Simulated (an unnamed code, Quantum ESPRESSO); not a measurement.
# Does the cooling rate matter for amorphous Si₇Ge₃?

Five cells of 120 atoms were melted with Tersoff's potential (1989) and cooled. Neighbours are counted within 2.9 Å in all cells; bars show the error that counting so few atoms brings.

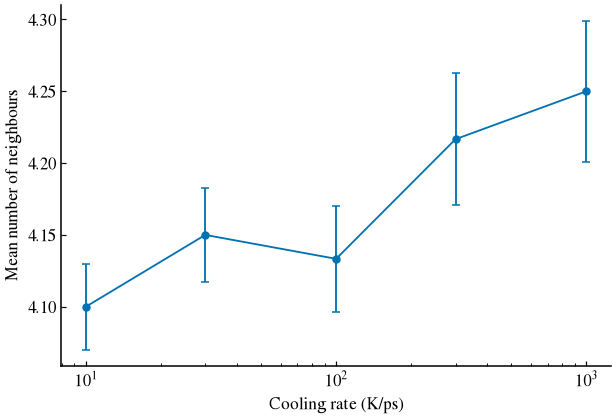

The mean number of neighbours tends to rise, from 4.10 at 10 K/ps to 4.25 at 1000 K/ps, though cells this small scatter.

Unless a measurement is named, the values are calculated.

Wall times of the underlying runs (SCF, PBE, Si7Ge3, 120 atoms, k-mesh 1×1×1), on shared hosts:

| program | cutoff | hardware | wall time |
| --- | --- | --- | --- |
| unnamed code | 420 eV | 4 threads of Intel Xeon Platinum 8488C (Sapphire Rapids) | 30 s |
| unnamed code | 420 eV | 8 threads of Intel Xeon Platinum 8259CL at 2.50GHz (Skylake/Cascade Lake) | 27 s |
| unnamed code | 420 eV | 4 threads of Arm Neoverse V2 | 40 s |
| unnamed code | 420 eV | 4 threads of AMD EPYC 7B13 (Zen 3) | 32 s |

[This study's Quantum ESPRESSO runs used version 7.5.]
